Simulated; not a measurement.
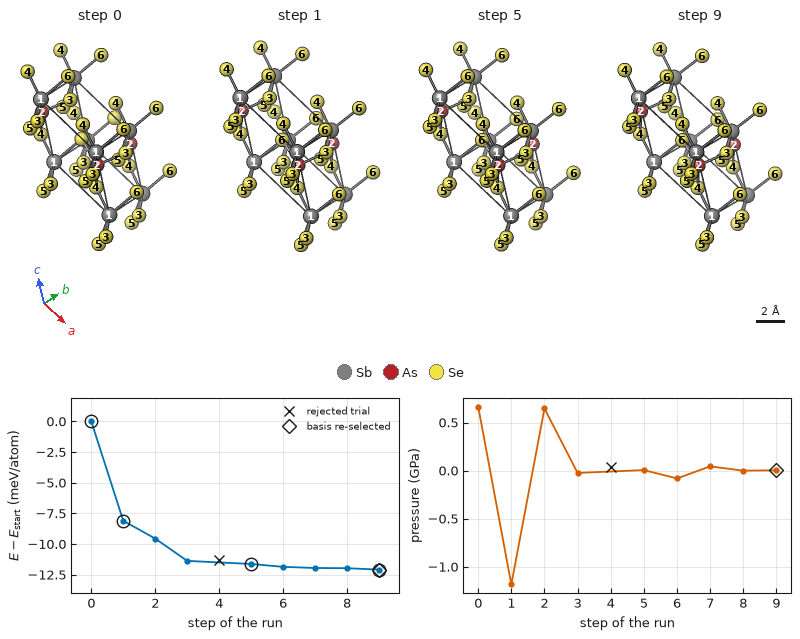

Frames of a relaxation of crystalline SbAsSe₄ (built on the InPS4-82 type type), marked on the history of the run. The picture is a ball-and-stick view of the cell of the calculation, seen slightly off an axis.

Method: DFT, r2SCAN+rVV10, plane waves, PAW.

Input file:
```yaml
crystal:
  lattice:
    - [-3.2429544976, 3.2429544976, 3.7730703118]
    - [3.2429544976, -3.2429544976, 3.7730703118]
    - [3.2429544976, 3.2429544976, -3.7730703118]
  atoms:
    - { symbol: Sb, position: [0.0, 0.0, 0.0] }
    - { symbol: As, position: [0.75, 0.25, 0.5] }
    - { symbol: Se, position: [0.1761028349, 0.5791366702, 0.944636942] }
    - { symbol: Se, position: [0.6344997282, 0.2314658929, 0.055363058] }
    - { symbol: Se, position: [0.7685341071, 0.8238971651, 0.4030338353] }
    - { symbol: Se, position: [0.4208633298, 0.3655002718, 0.5969661647] }
kpoints:
  mp_grid: { grid: [6, 6, 6] }
hamiltonian:
  xc: r2scan
  dispersion: rvv10
scf:
  occupations: { method: fermi_dirac, width: 0.03 }
relax:
  f_tol: 0.01
  cell: {}
  max_steps: 120
output:
  write_density: true
  write_potential: true
  elf: true
  volumetric_format: npy
```

Run as
```bash
dft run input.yaml --threads 2 --pin off --max-ram 2211MiB --backend cpu --events-out ev --progress --plain --runs-dir out
```

> What happens along the run?

The energy falls by 12.1 meV per atom in 7 accepted moves (9 points after the start). Largest force component: 0.24 eV/Å at the start, 0.00051 eV/Å at the end. The pressure goes from 0.67 to 0.00 GPa. The line search rejected the trial step at point 4 of the run. At 1 point the geometry stayed and the basis and grid were re-selected for the new cell (energy shift of 0.1 meV per atom at most each time). The largest moves relative to the cell, 0.093 Å, are those of Se3, Se4, Se5 and Se6. Se4 goes along [1 −2 2]. As and Sb stay in place. The volume changes by +6.3 %, with a = b = c 5.939 → 6.085 Å (+2.5 %), α 113.8° → 115.2°, β 113.8° → 115.2°, γ 101.1° → 98.5°. Some distances before and after: As2–Se3 2.394 → 2.360 Å, Sb1–Se3 2.841 → 2.824 Å. Bond angles that change, for instance: Se3–Sb1–Se4 150.9° → 146.8°, Sb1–Se6–As2 91.2° → 94.4°. The space group stays I-4 (No. 82). From step 0 to 1: Se atoms move most (0.10 Å), volume +7.6 %, energy −8.1 meV per atom. From step 1 to 5: Se atoms move most (0.02 Å), volume −1.7 %, energy −3.5 meV per atom. From step 5 to 9: volume +0.6 %, energy −0.5 meV per atom.

```json
{"step": "0", "E − E(0), meV/atom": "0.00", "largest force component, eV/Å": "0.2394", "pressure, GPa": "0.67", "volume, Å³/atom": "26.454", "note": ""}
{"step": "1", "E − E(0), meV/atom": "-8.10", "largest force component, eV/Å": "0.1450", "pressure, GPa": "-1.18", "volume, Å³/atom": "28.455", "note": ""}
{"step": "2", "E − E(0), meV/atom": "-9.55", "largest force component, eV/Å": "0.1488", "pressure, GPa": "0.65", "volume, Å³/atom": "27.928", "note": ""}
{"step": "3", "E − E(0), meV/atom": "-11.37", "largest force component, eV/Å": "0.0249", "pressure, GPa": "-0.02", "volume, Å³/atom": "27.946", "note": ""}
{"step": "4", "E − E(0), meV/atom": "-11.26", "largest force component, eV/Å": "0.0482", "pressure, GPa": "0.04", "volume, Å³/atom": "28.091", "note": "rejected"}
{"step": "5", "E − E(0), meV/atom": "-11.62", "largest force component, eV/Å": "0.0046", "pressure, GPa": "0.01", "volume, Å³/atom": "27.958", "note": ""}
{"step": "6", "E − E(0), meV/atom": "-11.85", "largest force component, eV/Å": "0.0322", "pressure, GPa": "-0.08", "volume, Å³/atom": "28.133", "note": ""}
{"step": "7", "E − E(0), meV/atom": "-11.95", "largest force component, eV/Å": "0.0108", "pressure, GPa": "0.04", "volume, Å³/atom": "28.110", "note": ""}
{"step": "8", "E − E(0), meV/atom": "-11.96", "largest force component, eV/Å": "0.0005", "pressure, GPa": "0.00", "volume, Å³/atom": "28.132", "note": ""}
{"step": "9", "E − E(0), meV/atom": "-12.08", "largest force component, eV/Å": "0.0005", "pressure, GPa": "0.00", "volume, Å³/atom": "28.132", "note": "same geometry, new basis"}
```

Run time: the r2SCAN+rVV10 relaxation behind this (6 atoms in its input) took 4.9 min of wall time on 2 threads of Arm Neoverse V2, with a peak memory of 1.1 GiB. The host was shared, and the program was a development build.
